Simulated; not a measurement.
**AlH4N2···H2 (doublet): density, localisation and related maps**

```xyz
9

Al    0.0339   -0.7617   -0.5258
H    -0.0646   -0.2089    2.1818
N     1.5522   -0.0556   -1.1880
H     2.4390   -0.5219   -1.0248
H     1.7075    0.9367   -1.3328
N    -1.5094    0.0845   -0.8977
H    -2.4013   -0.1861   -0.4952
H    -1.6633    0.5900   -1.7666
H    -0.0940    0.1230    2.8093
```

Not at a stationary point (largest force 1.4 eV/Å).

All numbers below come from UKS B3LYP-D4/6-31G*.

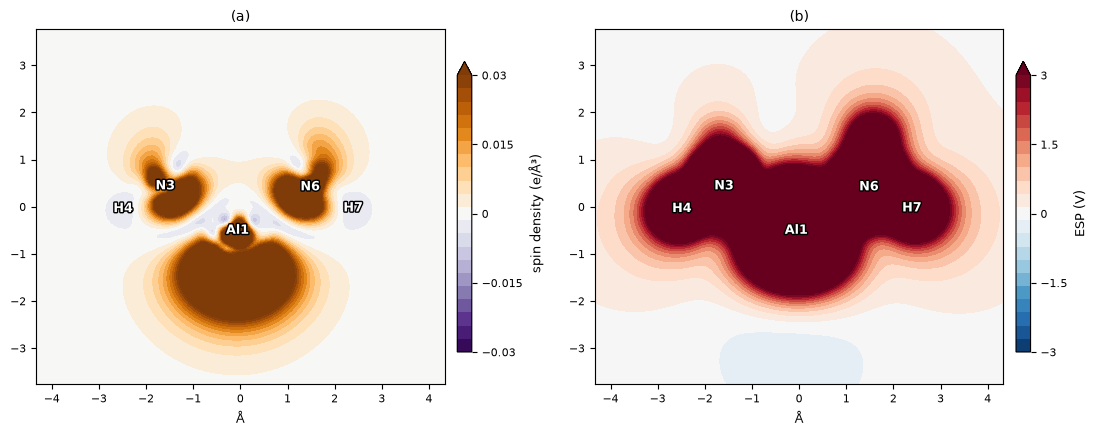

Figure 1. (a) spin density (α minus β); (b) molecular electrostatic potential on the plane of atoms Al1, N6 and H7.

What do the fields say about this system?

Answer.
- Atoms in the plane: Al, N and H.
- The unpaired spin (1 electron) lies mostly on Al1 (about 0.8) and N6 (about 0.1), in electrons by Hirshfeld's partition.
- The potential has no marked negative region in this plane.

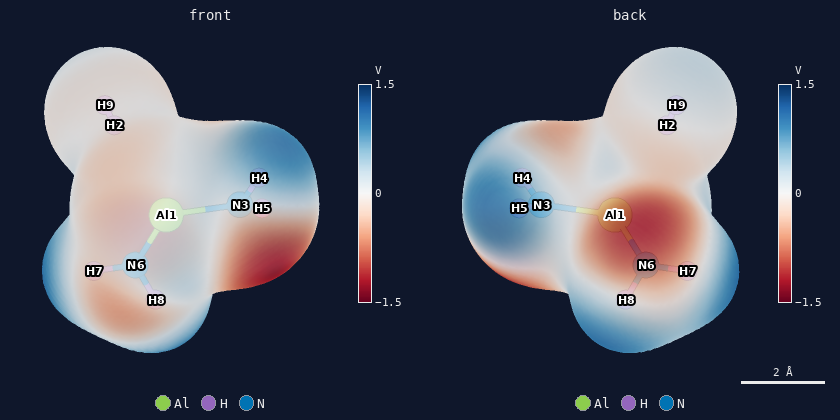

Figure 2. The molecular electrostatic potential painted on the density surface at 0.001 e/bohr³, seen from the front and from behind; red is negative and blue positive.

Describe the electrostatic potential map.

Answer. The most negative region (about −1.3 V, or −30 kcal/mol for a unit charge) lies over N3, the most positive (about +1.0 V, or +23 kcal/mol for a unit charge) over H4, H5, H7 and H8. N3 is a likely acceptor of a hydrogen bond.

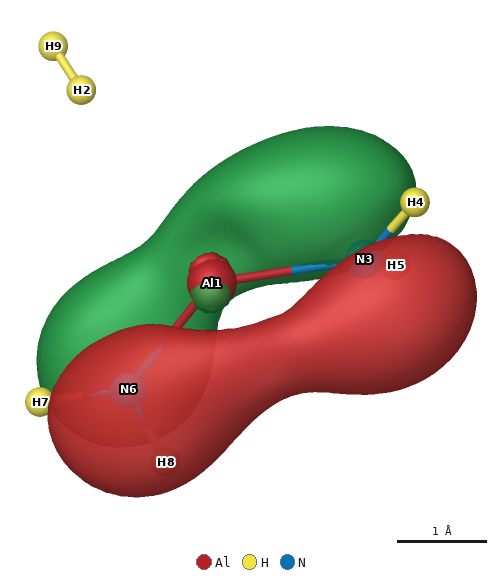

Figure 3. The HOMO−1 (β) at ±0.1 Å⁻³ᐟ² (green and red are the two phases), seen across its widest extent.

Describe this orbital and give its energy.

Answer. By Hirshfeld shares it lies mainly on N3 (about 35 %), N6 (about 35 %) and Al1 (about 20 %); largely a combination of lone pairs on N3 and N6. Its energy is −6.81 eV.

The B3LYP-D4/6-31G* relaxation behind this (9 atoms in its input) took 30 s of wall time on one thread of Arm Neoverse V2, with a peak memory of 0.15 GiB. Command: `dft run input.yaml --threads 1 --pin off --max-ram 2048MiB --backend cpu --events-out ev --progress --plain --runs-dir out`. The host was shared, so the time is rough. The program was a development build.
